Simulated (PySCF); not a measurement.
## C4H9OP: excited-state calculation

The run: excited-state calculation of C4H9OP, SMILES C=CP(C)(C)=O. Method and program: TDDFT B3LYP/def2-SVPD, vertical, gas phase, core orbitals frozen in the response (PySCF 2.14.0).

The geometry comes from this level: GFN2-xTB, normal-mode sample at 300 K. It belongs to a series of runs on one base structure; here: normal-mode sample 1 at 300 K.

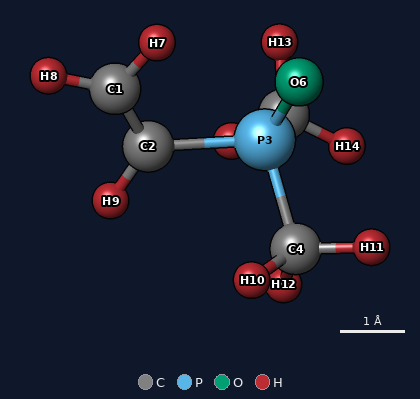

The structure as given in the input (ball-and-stick view, seen at a tilt; atoms are numbered from 1 in the order of the input).

The input
```
{"job": {"kind": "uv", "xc": "B3LYP", "basis": "def2-SVPD", "nstates": 5, "ntriplets": 2}, "charge": 0, "multiplicity": 1}
C      2.421919     0.064712     0.160327
C      1.268450     0.020661    -0.543865
P     -0.252185     0.111742     0.502411
C     -1.261478     1.285664    -0.395251
C     -1.162478    -1.504290     0.186253
O      0.136367     0.481686     1.903012
H      2.405317     0.151094     1.273950
H      3.435860    -0.069207    -0.210358
H      1.227769     0.097439    -1.667763
H     -0.489083     2.167954    -0.763501
H     -2.071288     1.713139     0.440846
H     -1.812931     0.734666    -1.361693
H     -0.677982    -2.203099     0.948295
H     -2.307964    -1.317898     0.258955
H     -0.980884    -1.950813    -0.882980
```

The first line tells a small driver script what to run in PySCF; the rest is the geometry in Å.

Machine: 1 CPU thread, shared host.

Launched with:
```bash
OMP_NUM_THREADS=1 python <driver script> task.json out
```

Output
```
coarse grid: 12640 points
cycle   1  E = -573.8578709615  dE =  3.648e-01  |g| = 9.375e-01  |ddm| = 5.859e+00
cycle   2  E = -572.7645738639  dE =  1.093e+00  |g| = 2.379e+00  |ddm| = 4.028e+00
cycle   3  E = -574.0306919447  dE = -1.266e+00  |g| = 2.554e-01  |ddm| = 3.642e+00
cycle   4  E = -574.0438335578  dE = -1.314e-02  |g| = 1.363e-01  |ddm| = 5.750e-01
cycle   5  E = -574.0483302341  dE = -4.497e-03  |g| = 4.087e-02  |ddm| = 2.300e-01
cycle   6  E = -574.0487608712  dE = -4.306e-04  |g| = 7.791e-03  |ddm| = 6.438e-02
cycle   7  E = -574.0487759146  dE = -1.504e-05  |g| = 2.521e-03  |ddm| = 1.800e-02
cycle   8  E = -574.0487776046  dE = -1.690e-06  |g| = 4.988e-04  |ddm| = 4.050e-03
final grid: 116320 points
cycle   9  E = -574.1363261025  dE = -2.648e-05  |g| = 3.480e-03  |ddm| = 1.129e-01
cycle  10  E = -574.1363214727  dE =  4.630e-06  |g| = 5.787e-03  |ddm| = 1.267e-02
cycle  11  E = -574.1363289076  dE = -7.435e-06  |g| = 1.122e-03  |ddm| = 7.065e-03
cycle  12  E = -574.1363291709  dE = -2.633e-07  |g| = 1.436e-04  |ddm| = 1.487e-03
cycle  13  E = -574.1363291747  dE = -3.772e-09  |g| = 9.270e-05  |ddm| = 4.213e-04
cycle  14  E = -574.1363291770  dE = -2.327e-09  |g| = 1.926e-05  |ddm| = 1.565e-04
cycle  15  E = -574.1363291771  dE = -7.788e-11  |g| = 9.202e-06  |ddm| = 3.905e-05
```

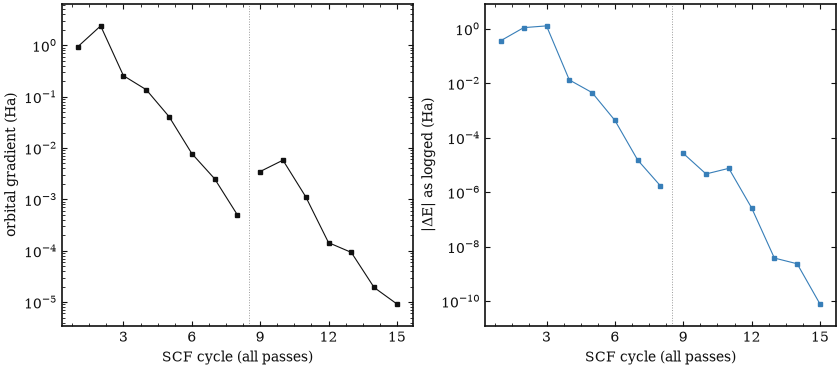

Convergence of the self-consistent field: orbital gradient and size of the energy change against the SCF cycle. The dotted line marks the change from a coarse to the final integration grid. The first 8 cycles use a coarse grid, the final grid takes over at cycle 9, and the field converges after 15 cycles in all.

```
converged SCF energy = -574.1363291771

Static polarisability (au): isotropic 83.025, principal 74.923 75.671 98.480

Singlet excitations
state   eV       nm        f      main configurations
  1   5.5039    225.3   0.00484   H->L 0.89, H-2->L 0.09
  2   5.6896    217.9   0.00693   H-1->L 0.98
  3   6.4320    192.8   0.01807   H->L+1 0.97
  4   6.5000    190.7   0.03537   H-1->L+1 0.97
  5   6.7974    182.4   0.14899   H-2->L 0.60, H-2->L+1 0.17, H-3->L 0.13

Triplet excitations (Tamm-Dancoff, eV): 4.0762 5.3649
```

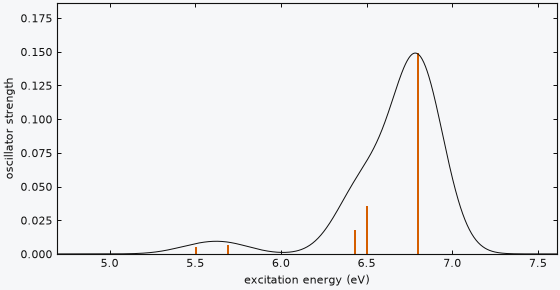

Computed excitations as sticks (degenerate states added up, dark ones marked on the axis), with a Gaussian envelope of 0.35 eV full width at half maximum, scaled to the tallest. Of the 5 states the lowest lies at 5.50 eV (f = 0.005); the strongest line is at 6.80 eV, or 182 nm (f = 0.149).

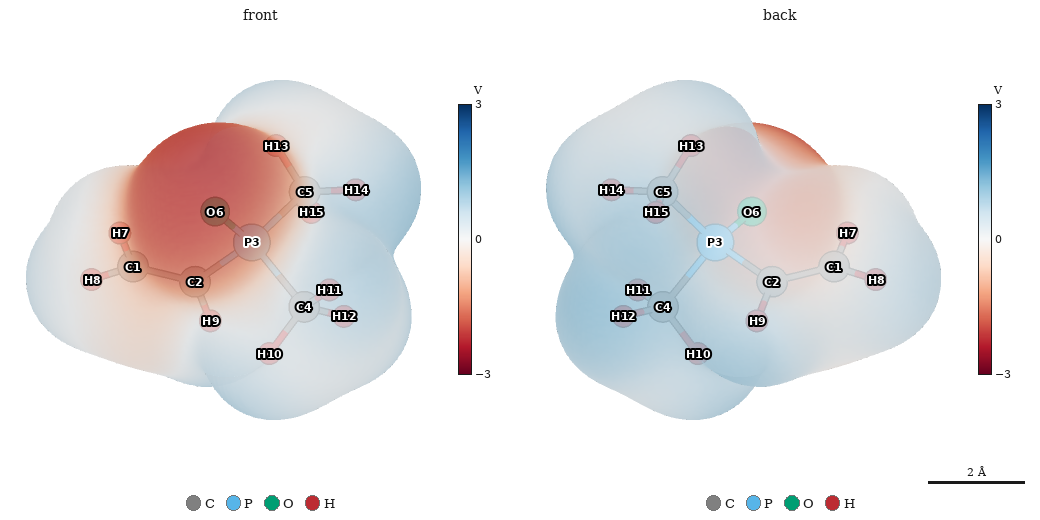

The molecular electrostatic potential painted on the density surface at 0.001 e/bohr³, seen at a tilt and from behind; red is negative and blue positive. Its dipole moment is 3.94 D.

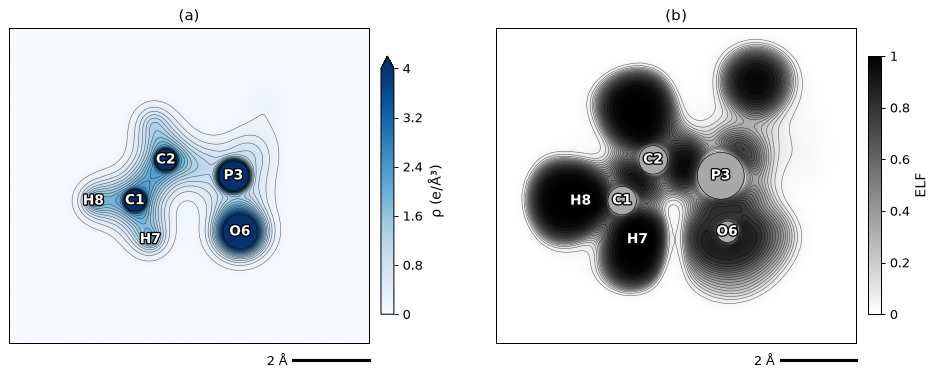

(a) total electron density; (b) electron localisation function on the plane of atoms C2, C1 and H8. Grey discs, where drawn, cover atomic cores. Atoms in the plane: C, P, O and H. C–C (1.35 Å): ρ at the midpoint is about 2.2 e/Å³; the ELF peaks at about 0.95 between the atoms (a double or triple bond). P–O (1.50 Å): ρ at the midpoint is about 1.8 e/Å³; the ELF peaks at about 0.80 between the atoms (a polar covalent bond). C–H (1.09 Å): ρ is about 2 e/Å³ halfway; the ELF climbs to about 1 towards the hydrogen, as it does in any bond to H (a covalent bond by its length). C–P (1.85 Å): ρ is about 1.2 e/Å³ halfway; the ELF peaks at about 0.95 between the atoms (a shared electron pair).

Key numbers

```csv
quantity,value
outcome,converged
total energy,−574.136329 hartree
HOMO,−7.42 eV
LUMO,−0.90 eV
dipole moment,3.94 D
mean polarisability,83.02 a.u.
lowest singlet excitation,5.50 eV
wall time,33 s
peak memory,0.88 GiB
```

Hardware used: one thread of Arm Neoverse V1. The machine was shared with other jobs.
